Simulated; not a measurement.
# WN2H4S2: one change and its effect

System: WN2H4S2 (WS2(NH2)2).
Method of the first run: RKS PBE-D4/def2-TZVP.

The geometry comes from this level: PBE-D4/def2-SVP. Text and figures count atoms from 1; the logs count them from 0 in places.

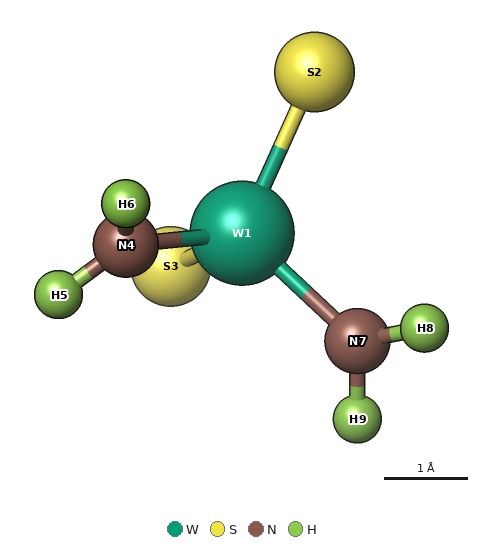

The structure (ball-and-stick view, seen at a tilt; atoms are numbered from 1 in the order of the input). Sticks mark near contacts. Bond lengths as drawn: H–N 1.02 Å, N–W 1.95 Å and S–W 2.16 Å.

### The input, the first run
```yaml
crystal:
  periodic: [false, false, false]
  atoms:
    - {symbol: W, position_ang: [0.509631, 0.000710, 0.353135]}
    - {symbol: S, position_ang: [0.442192, 0.010516, 2.510329]}
    - {symbol: S, position_ang: [2.505725, -0.006325, -0.467657]}
    - {symbol: N, position_ang: [-0.387884, 1.609373, -0.277923]}
    - {symbol: H, position_ang: [-0.183264, 2.072357, -1.168761]}
    - {symbol: H, position_ang: [-1.147766, 2.080161, 0.222833]}
    - {symbol: N, position_ang: [-0.393392, -1.610487, -0.263435]}
    - {symbol: H, position_ang: [-1.154745, -2.074245, 0.241631]}
    - {symbol: H, position_ang: [-0.190496, -2.082070, -1.150151]}
basis:
  gaussian: {orbitals: def2-TZVP, initial_orbitals: start.molden}
hamiltonian: {xc: pbe, dispersion: d4}
scf: {omitted_lower_state_checks: [starts]}
output: {orbitals: {seedname: orbitals}}
```

Command:
```bash
dft run in.yaml --threads 4 --pin off --events-out ev --progress --plain --max-ram 3916MiB
```

Hardware: 4 threads of Arm Neoverse V2, 23 GiB of memory available, shared host.

### Output (the first run)
```
Functional definition: PBE
  parameter kappa = 0.804
  parameter beta = 0.06672455060314922
  exchange = pbe_x(kappa = kappa, mu = beta*pi^2/3)
  correlation = pbe_c(beta = beta)
these checks for a lower state are left out or cut short: starts
1332 factors; their error is unknown
mean field evaluation 1: about -26537.2915 eV, gradient 1.3e1 eV
mean field evaluation 2: about -26537.4386 eV, gradient 1.7e-1 eV
mean field evaluation 4: about -26537.4198 eV, gradient 3.5e-4 eV
mean field -26537.41976883 eV, -975.2321887955 hartree, gradient 1.1e-5 eV, S^2 0.000000; 0 other end points of the search recorded, 0 dependent functions left out
reference -26537.41980907 eV, -975.2321902742 hartree; 32, 32 occupied and 168, 168 virtual orbitals, 1332 factors
Total energy: -26537.72121126 eV, -975.2432666004 hartree
Checks for a lower state left out: starts
```

The input of the second run differs as follows (lines with − go, lines with + come):
```diff
+magnetization: {spin_polarized: true, initial_magnetization: 2}
```

What does this change do to the results?

With the same method and basis, the second run lies 60.4 kcal/mol higher. The HOMO goes from −5.93 to −3.27 eV. The LUMO goes from −3.23 to −5.78 eV. Where the LUMO lies below the HOMO, the two belong to different spins, or the levels aren't filled from the bottom.

### Output (the second run)
```
Functional definition: PBE
  parameter kappa = 0.804
  parameter beta = 0.06672455060314922
  exchange = pbe_x(kappa = kappa, mu = beta*pi^2/3)
  correlation = pbe_c(beta = beta)
these checks for a lower state are left out or cut short: starts
1332 factors; their error is unknown
mean field evaluation 1: about -26534.6080 eV, gradient 9.1e0 eV
mean field evaluation 2: about -26534.7818 eV, gradient 2.6e-1 eV
mean field evaluation 4: about -26534.7646 eV, gradient 3.0e-3 eV
mean field evaluation 8: about -26534.7851 eV, gradient 3.5e-1 eV
mean field evaluation 16: about -26534.7991 eV, gradient 2.2e-5 eV
mean field -26534.79906325 eV, -975.1358796417 hartree, gradient 6.8e-6 eV, S^2 2.004971; 0 other end points of the search recorded, 0 dependent functions left out
reference -26534.79910235 eV, -975.1358810786 hartree; 33, 31 occupied and 167, 169 virtual orbitals, 1332 factors
Total energy: -26535.10050454 eV, -975.1469574048 hartree
Checks for a lower state left out: starts
```

### The two runs side by side

| quantity | the first run | the second run |
| --- | --- | --- |
| outcome | converged | converged |
| total energy (hartree) | −975.243267 | −975.146957 |
| HOMO (eV) | −5.93 | −3.27 |
| LUMO (eV) | −3.23 | −5.78 |
| basis functions | 200 | 200 |
| ⟨S²⟩ | – | 2.005 |
| wall time (shared host) | 1.7 s | 9.5 s |
